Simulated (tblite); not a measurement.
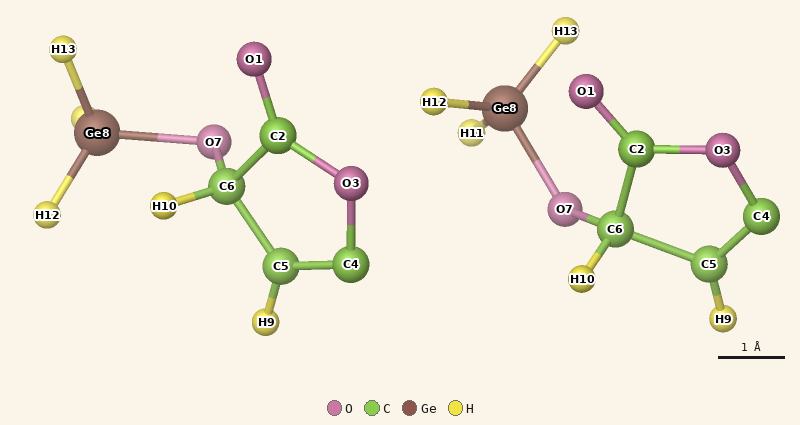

Two geometries of C4H5GeO3 (multiplicity 2), drawn at one scale. One is the start of a relaxation, the other its converged end. The picture is a ball-and-stick view, seen from a free direction.

Level of theory: GFN2-xTB geometry optimisation, gas phase in tblite 0.8.0. 

Which geometry has the lower energy?

Answer. The right one is the relaxed one. H12 moves most after the best rigid fit: 1.89 Å. By element the largest moves are H 1.89 Å, O 1.27 Å, C 0.76 Å, Ge 0.43 Å. Near-neighbour distances that change, for instance: O1–Ge8 3.900 → 2.787 Å, C2–Ge8 3.705 → 3.037 Å, O1–C2 1.276 → 1.197 Å, C5–C6 1.470 → 1.544 Å. Bond angles that change, for instance: C6–O7–Ge8 108.7° → 125.3°, O7–Ge8–H11 107.3° → 94.8°, O3–C4–C5 108.1° → 116.3°. Among other motions, torsion angles change about C6–O7 by about 105°, O7–Ge8 by about 25°. Over 117 geometry steps the energy falls by 1.075 eV.

Cost: the GFN2-xTB geometry optimisation behind this (13 atoms in its input) took 0.8 s of wall time on one thread of Arm Neoverse V1, with a peak memory of 0.18 GiB. The host was shared with other jobs.
